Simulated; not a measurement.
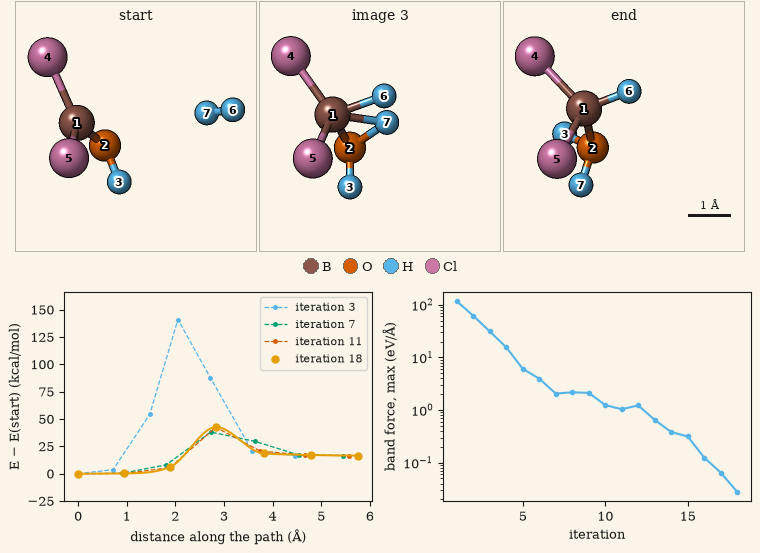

A search for the minimum-energy path of BH$_{3}$OCl$_{2}$, made up of BHOCl2 and H2 by the nudged elastic band. Images are numbered from 0 (start) to 6 (end). The plot follows the band through its iterations. A ball-and-stick model, seen at a tilt.

Method: RKS PBE-D4/6-31G* in the program.

Input
```yaml
crystal:
  periodic: [false, false, false]
  atoms:
    - { symbol: B, position_ang: [-0.050037, -0.638891, -0.041117] }
    - { symbol: O, position_ang: [0.058476, -0.486452, 1.302425] }
    - { symbol: H, position_ang: [-0.80471, -0.26434, 1.707932] }
    - { symbol: Cl, position_ang: [1.400253, -1.045835, -0.950172] }
    - { symbol: Cl, position_ang: [-1.605526, -0.436726, -0.878493] }
    - { symbol: H, position_ang: [0.266202, 2.911687, 1.278416] }
    - { symbol: H, position_ang: [0.402342, 2.178558, 1.366611] }
basis:
  gaussian: { orbitals: "6-31G*" }
hamiltonian:
  xc: pbe
  dispersion: d4
neb:
  order_check: false
  images: 5
  f_tol: 0.05
  max_iterations: 60
  initial_path: linear
  final_atoms:
    - { symbol: B, position_ang: [0.17270885, 0.59237525, -0.04896571] }
    - { symbol: O, position_ang: [-0.10765605, 0.4291663, 1.61474885] }
    - { symbol: H, position_ang: [0.26662149, -0.45823241, 1.84239357] }
    - { symbol: Cl, position_ang: [1.2444633, -0.85717513, -0.40363399] }
    - { symbol: Cl, position_ang: [-1.52784811, 0.50934858, -0.74599206] }
    - { symbol: H, position_ang: [0.70894552, 1.65622627, -0.16899935] }
    - { symbol: H, position_ang: [-1.09023499, 0.34629214, 1.69605068] }
```

Run as
```bash
dft run input.yaml --threads 1 --pin off --max-ram 2048MiB --backend cpu --events-out ev --progress --plain --runs-dir out
```

Question: Did the band converge, and can the barrier be trusted?

Answer: The run is converged, with reservations. The band converged in 18 iterations. The largest component of the band force went from 120 to 0.028 eV/Å. The climbing image converged on the top of the path. Its curvatures weren't checked. The straight starting path can push atoms close together and costs iterations. The first iteration put the highest image at 533.2 kcal/mol. Forward barrier 42.6 kcal/mol, backward barrier 26.0 kcal/mol, with image 3 at the top; the reaction energy is +16.6 kcal/mol.

Limits of the set-up: the start holds two separate molecules, 2.7 Å apart at their closest, whose relative position is a soft coordinate.

Cost: 2.6 min on 1 thread of Arm Neoverse V2, on a shared host, peak memory 0.13 GiB.
